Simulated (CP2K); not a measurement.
**GFN2-xTB run of CHS (thioformyl radical)**

Aim: the energy difference between two shapes of CHS (thioformyl radical) at GFN2-xTB, from 2 runs. 

The results are computed with CP2K 2026.2.

5 further runs of the same task are left out: 2 that didn't finish, 3 set aside as unsound or not needed.

**1. The structure to begin with**

CHS has 3 atoms, charge 0, and is taken as a doublet. As SMILES, `[CH]=S`. The shape is that of a GFN2-xTB optimisation.

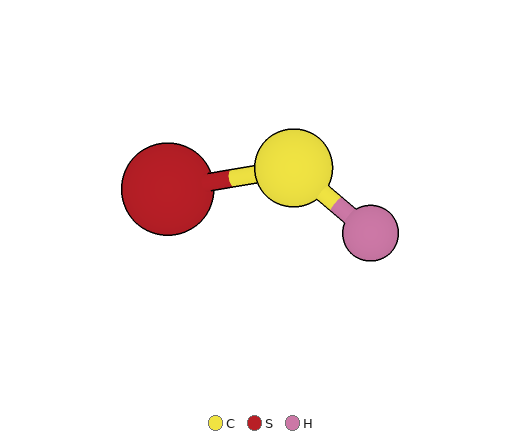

Viewed from a chosen angle; carbon yellow, sulfur red, hydrogen pink.

**2. Energy and forces at GFN2-xTB**

Input file gas.inp:

```
&GLOBAL
   PROJECT gas
   RUN_TYPE ENERGY_FORCE
   PRINT_LEVEL MEDIUM
&END GLOBAL

&FORCE_EVAL
   METHOD Quickstep
   &DFT
      MULTIPLICITY 2
      SPIN_POLARIZED T
      &QS
         METHOD XTB
         EPS_DEFAULT 1.0E-10
         &XTB
            GFN_TYPE TBLITE
            &TBLITE
               METHOD GFN2
            &END TBLITE
            CHECK_ATOMIC_CHARGES F
         &END XTB
      &END QS
      &POISSON
         PERIODIC NONE
         POISSON_SOLVER ANALYTIC
      &END POISSON
      &SCF
         SCF_GUESS ATOMIC
         EPS_SCF 1.0E-06
         MAX_SCF 150
         ADDED_MOS 4
         &DIAGONALIZATION
            ALGORITHM STANDARD
         &END DIAGONALIZATION
         &MIXING
            METHOD DIRECT_P_MIXING
            ALPHA 0.4
         &END MIXING
      &END SCF
      &PRINT
         &MOMENTS
            PERIODIC F
            REFERENCE COM
            MAX_MOMENT 1
         &END MOMENTS
         &MO ON
            ENERGIES T
            OCCUPATION_NUMBERS T
            NDIGITS 6
            &EACH
               QS_SCF 0
            &END EACH
            ADD_LAST NUMERIC
         &END MO
         &HIRSHFELD OFF
         &END HIRSHFELD
      &END PRINT
   &END DFT
   &SUBSYS
      &CELL
         ABC 12.1 10.6 11.1
         PERIODIC NONE
      &END CELL
      &COORD
         C     -0.162530     0.369280    -0.045900
         S      1.131220    -0.233320     0.594460
         H     -0.968690    -0.135960    -0.548560
      &END COORD
      &TOPOLOGY
         &CENTER_COORDINATES
         &END CENTER_COORDINATES
      &END TOPOLOGY
   &END SUBSYS
   &PRINT
      &FORCES ON
      &END FORCES
   &END PRINT
&END FORCE_EVAL
```

Command:

```sh
$ OMP_NUM_THREADS=1 cp2k.psmp -i gas.inp -o gas.out
```

The program printed:

```text
CP2K| version string:                                       CP2K version 2026.2
[...]
 GLOBAL| Method name                                                        CP2K
[...]
 GLOBAL| Run type                                                   ENERGY_FORCE
[...]
                             - Atoms:                                          3
[...]
                             - Spherical basis functions:                     14
[...]
 Number of electrons:                                                          6
[...]
  *** SCF run converged in    12 steps ***
[...]
  Fermi energy:                                                -0.33669385433828
[...]
 TB_DIPOLE| Moment [Debye]         -0.46645086      -0.11507414      -0.26998404
 TB_DIPOLE| Derivative [a.u.]       0.00000000       0.00000000       0.00000000
[...]
 ENERGY| Total FORCE_EVAL ( QS ) energy [hartree]             -5.781251002635526
 FORCES| Atomic forces [hartree/bohr]
 FORCES|   Atom     x               y               z               |f|
 FORCES|      1 -4.36380512E-04 -1.37798826E-03 -4.02064904E-04   1.50031189E-03
 FORCES|      2  2.44378623E-04  4.12692053E-04  1.82916441E-04   5.13316731E-04
 FORCES|      3  1.92001889E-04  9.65296203E-04  2.19148463E-04   1.00830924E-03
 FORCES| Sum     2.08437868E-17 -1.08420217E-19 -3.49655201E-18
 FORCES| Total atomic force                                       2.11353041E-17
[...]
```

Run time: 1.1 s. Hardware: 1 thread of Intel Xeon Platinum 8259CL at 2.50GHz (Skylake/Cascade Lake), shared host; peak memory 0.19 GiB.

**3. The distorted shape at the same level**

Input file mol.inp:

```
&global
    project mol
    run_type ENERGY_FORCE
    print_level MEDIUM
&end global

&force_eval
    method QS
    &dft
        multiplicity 2
        spin_polarized T
        &qs
            method XTB
            eps_default 1.0E-10
            &xtb
                gfn_type TBLITE
                &tblite
                    method GFN2
                &end tblite
                check_atomic_charges F
            &end xtb
        &end qs
        &poisson
            periodic NONE
            poisson_solver ANALYTIC
        &end poisson
        &scf
            scf_guess ATOMIC
            eps_scf 1.0E-06
            max_scf 150
            added_mos 4
            &diagonalization
                algorithm STANDARD
            &end diagonalization
            &mixing
                method DIRECT_P_MIXING
                alpha 0.4
            &end mixing
        &end scf
        &print
            &moments
                periodic F
                reference COM
                max_moment 1
            &end moments
            &mo ON
                energies T
                occupation_numbers T
                ndigits 6
                &each
                    qs_scf 0
                &end each
                add_last NUMERIC
            &end mo
            &hirshfeld OFF
            &end hirshfeld
        &end print
    &end dft
    &subsys
        &cell
            abc 12.1 10.6 11.2
            periodic NONE
        &end cell
        &coord
            C     -0.169753     0.368000     0.000582
            S      1.132511    -0.224893     0.623466
            H     -0.940980    -0.139397    -0.564820
        &end coord
        &topology
            &center_coordinates
            &end center_coordinates
        &end topology
    &end subsys
    &print
        &forces ON
        &end forces
    &end print
&end force_eval
```

Command:

```sh
$ OMP_NUM_THREADS=1 cp2k.psmp -i mol.inp > mol.out 2>&1
```

The program printed:

```text
CP2K| version string:                                       CP2K version 2026.2
[...]
 GLOBAL| Method name                                                        CP2K
[...]
 GLOBAL| Run type                                                   ENERGY_FORCE
[...]
                             - Atoms:                                          3
[...]
                             - Spherical basis functions:                     14
[...]
 Number of electrons:                                                          6
[...]
  *** SCF run converged in    12 steps ***
[...]
  Fermi energy:                                                -0.33669492579632
[...]
 TB_DIPOLE| Moment [Debye]         -0.44624008      -0.11723955      -0.28678157
 TB_DIPOLE| Derivative [a.u.]       0.00000000       0.00000000       0.00000000
[...]
 ENERGY| Total FORCE_EVAL ( QS ) energy [hartree]             -5.781193457980486
 FORCES| Atomic forces [hartree/bohr]
 FORCES|   Atom     x               y               z               |f|
 FORCES|      1 -6.13830958E-03 -2.04519899E-03 -4.04385814E-03   7.62984089E-03
 FORCES|      2  3.50973085E-03 -8.86098106E-04  1.84166886E-03   4.06141905E-03
 FORCES|      3  2.62857873E-03  2.93129710E-03  2.20218928E-03   4.51127104E-03
 FORCES| Sum     6.93889390E-18  2.77555756E-17 -1.38777878E-17
 FORCES| Total atomic force                                       3.17980066E-17
[...]
```

It took 1 s on 1 thread of Intel Xeon Platinum 8259CL at 2.50GHz (Skylake/Cascade Lake), shared host; peak memory 0.19 GiB.

**4. Summary of results**

Level: GFN2-xTB.

| quantity | value |
| --- | --- |
| first shape: total energy | -5.78125 Eh |
| first shape: dipole moment (from atomic charges alone) | 0.55 D |
| first shape: HOMO energy (highest over α and β) | -9.42 eV |
| first shape: LUMO energy (lowest over α and β) | -8.90 eV |
| first shape: largest force on an atom | 0.077 eV/Å |
| distorted shape: total energy | -5.78119 Eh |
| distorted shape: dipole moment (from atomic charges alone) | 0.54 D |
| distorted shape: HOMO energy (highest over α and β) | -9.42 eV |
| distorted shape: LUMO energy (lowest over α and β) | -8.90 eV |
| distorted shape: largest force on an atom | 0.392 eV/Å |
| energy change with the atoms displaced | 0.002 eV |

**Reading.** With the atoms displaced the energy rises by 0.00 eV (0.2 kJ/mol). The first shape isn't relaxed at this level, so the change isn't measured from a minimum. The dipole (first shape) comes from point charges on the atoms alone, without atomic dipoles, so it is partial. The dipole (distorted shape) comes from point charges on the atoms alone, without atomic dipoles, so it is partial.
